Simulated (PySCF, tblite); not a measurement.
# C₃H₇NS₂Si: geometry, infrared bands and NMR shifts

What infrared bands and NMR shifts should C₃H₇NS₂Si (`C=N[SiH]1SCCS1`) show?

Programs: tblite 0.8.0 and PySCF 2.14.0, with density-fitted response routines of our own. Each step states its level of theory. These are calculated values for one molecule in the gas phase, unless marked as measured. Atoms are numbered from 0 throughout.

### Step 1. The molecule as given

14 atoms, charge 0, multiplicity 1; geometry from: force field or distance geometry start.

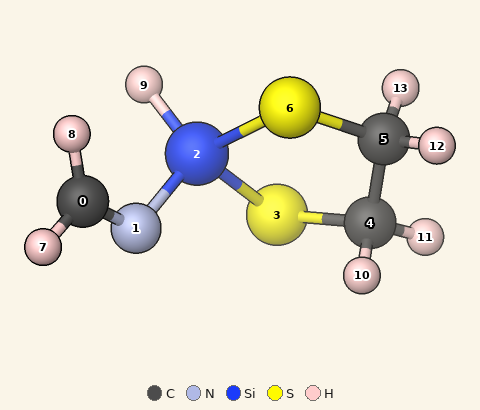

As it starts; carbon dark grey, nitrogen light blue, silicon blue, sulfur yellow, hydrogen pink, atoms numbered.

### Step 2. Relaxing the molecule with GFN2-xTB

Job settings and geometry (Å):

```
{"job": {"kind": "relax", "xc": "GFN2-xTB", "basis": "xTB"}, "charge": 0, "multiplicity": 1}
C     -2.693500    -0.874200     1.263600
N     -1.656900    -1.235700     0.609400
Si    -0.961800    -0.088700    -0.466700
S      0.702500    -0.959700    -1.451700
C      1.979100    -0.324600    -0.301700
C      1.710200     1.146700     0.019900
S      0.034500     1.398400     0.692800
H     -3.163400    -1.572100     1.976300
H     -3.190600     0.112000     1.178000
H     -1.977800     0.490000    -1.387100
H      1.992600    -0.934600     0.600000
H      2.954400    -0.431400    -0.787900
H      2.435400     1.502400     0.772400
H      1.834600     1.771200    -0.873800
```

Started as:

```sh
$ OMP_NUM_THREADS=1 python probes_run.py task.json out
```

This one command runs all jobs of the session in turn.

**Question.** This job is followed by: GFN2-xTB harmonic vibrations, gas phase; GIAO PBE0/pcSseg-1 NMR shielding, non-relativistic, gas phase. What will the session give for the following? strongest single infrared mode (GFN2-xTB); zero-point energy (GFN2-xTB); 13C shifts against TMS (PBE0/pcSseg-1, means over atoms taken as alike); 1H shifts against TMS (PBE0/pcSseg-1, means over atoms taken as alike); 15N shifts against NH3 (PBE0/pcSseg-1); 29Si shifts against TMS (PBE0/pcSseg-1); 33S shifts against CS2 (PBE0/pcSseg-1, means over atoms taken as alike); surface potential, least and greatest.

The runs gave:

| quantity | value |
| --- | --- |
| strongest single infrared mode (GFN2-xTB) | 625 cm⁻¹, 228 km/mol |
| zero-point energy (GFN2-xTB) | 60.8 kcal/mol |
| 13C shifts against TMS (PBE0/pcSseg-1, means over atoms taken as alike) | 173.2, 42.4 ppm |
| 1H shifts against TMS (PBE0/pcSseg-1, means over atoms taken as alike) | 8.67, 8.60, 6.32, 3.12, 2.94 ppm |
| 15N shifts against NH3 (PBE0/pcSseg-1) | 425.2 ppm |
| 29Si shifts against TMS (PBE0/pcSseg-1) | 10.4 ppm |
| 33S shifts against CS2 (PBE0/pcSseg-1, means over atoms taken as alike) | -84 ppm |
| surface potential, least and greatest | -1.41 V and 1.30 V |

The optimisation took 65 steps and gained 0.318 eV; among the close pairs (by a distance rule), Si2–H9 changed most, from 1.488 to 1.455 Å. No mode is imaginary among the 36: a minimum at this level. The strongest single mode, at 625 cm⁻¹, moves mainly H9. Unscaled tight-binding wavenumbers are off by several per cent, some by more. Its intensities can rank the bands wrongly. At PBE0/pcSseg-1: The widest tensor belongs to N1: span 768 ppm, with a paramagnetic part of -488 ppm. At PBE0/pcSseg-1, counted by nearest atom on the grid, the HOMO lies on S6 46 %; S3 35 %, the LUMO on C0 34 %; N1 27 %.

Wall time with 14 atoms in the input: PBE0/pcSseg-1 NMR shielding in PySCF, 55 s, on one thread of Arm Neoverse N1. The hosts were shared with other jobs, which can slow a run.
